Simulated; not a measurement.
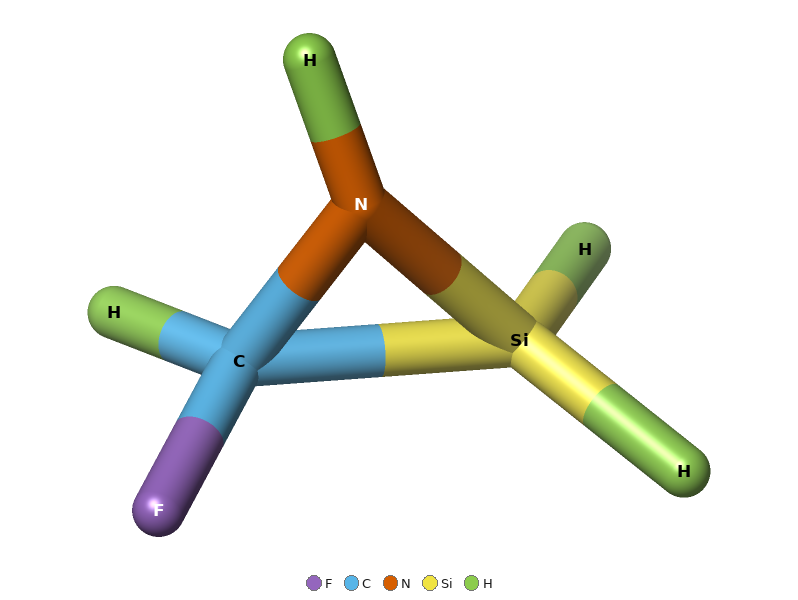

(Drawn from a calculation with the program.)

### Which formula does it have?

CH₄FNSi, 8 atoms: 1 carbon, 4 hydrogen, 1 fluorine, 1 nitrogen and 1 silicon.

### Name some functional groups or characteristic bonds that it holds.

Among them: C–F bond, Si–H bond, Si–N bond.

### How many bonds of each kind are drawn?

2 Si–H, 1 C–F, 1 C–N, 1 N–Si, 1 C–Si, 1 C–H, 1 N–H.

The PBE0-D4/def2-TZVP relaxation behind this (8 atoms in its input) took 71 s (wall time) on 2 threads of Arm Neoverse V1. The host was shared, and the program was a development build.
